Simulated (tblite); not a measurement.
# C5H13NO2Si2: the cost of one run

Programs: tblite 0.8.0 and PySCF 2.14.0, with density-fitted response routines of our own. Each step states its level of theory. These are calculated values for one molecule, in the gas phase or a continuum, unless marked as measured. Atoms count from 0, in the outputs and in this text.

### Step 1. The molecule as given

23 atoms, charge 0, multiplicity 1; geometry from: force field or distance geometry start.

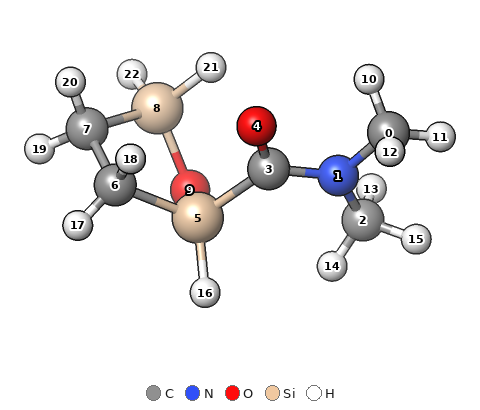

As it starts; carbon grey, nitrogen blue, oxygen red, silicon light orange, hydrogen white, atoms numbered.

### Step 2. Optimising the geometry with GFN2-xTB

The job: settings as JSON, then the geometry in Å.

```
{"job": {"kind": "relax", "xc": "GFN2-xTB", "basis": "xTB"}, "charge": 0, "multiplicity": 1}
C     -2.851200     1.174100     0.204600
N     -1.912800     0.075000     0.062900
C     -2.322900    -1.222900     0.532900
C     -0.658800     0.384600    -0.503000
O     -0.468100     1.584000    -0.832900
Si     0.661700    -0.852600    -0.751400
C      2.172000     0.061500    -1.375300
C      3.029900     0.407800    -0.176100
Si     1.992100     0.054100     1.340100
O      1.178700    -1.366600     0.816400
H     -2.331100     2.021800     0.666700
H     -3.751800     0.852100     0.779400
H     -3.118800     1.477800    -0.819000
H     -2.222100    -1.258600     1.642300
H     -1.849800    -2.071000     0.041100
H     -3.436200    -1.314000     0.312600
H      0.279300    -1.967900    -1.610600
H      2.712800    -0.457500    -2.168900
H      1.789700     1.034300    -1.790100
H      3.956300    -0.235300    -0.187300
H      3.381200     1.461900    -0.195200
H      0.980600     1.130100     1.460800
H      2.784200    -0.126800     2.560000
```

Launch:

```bash
$ OMP_NUM_THREADS=1 python probes_run.py task.json out
```

One launch serves the whole session: the jobs run in the order shown.

Q: Estimate the wall time and peak memory of this first job on 1 thread of Arm Neoverse V1, shared host.

About 2.2 s, with a peak of 0.18 GiB.
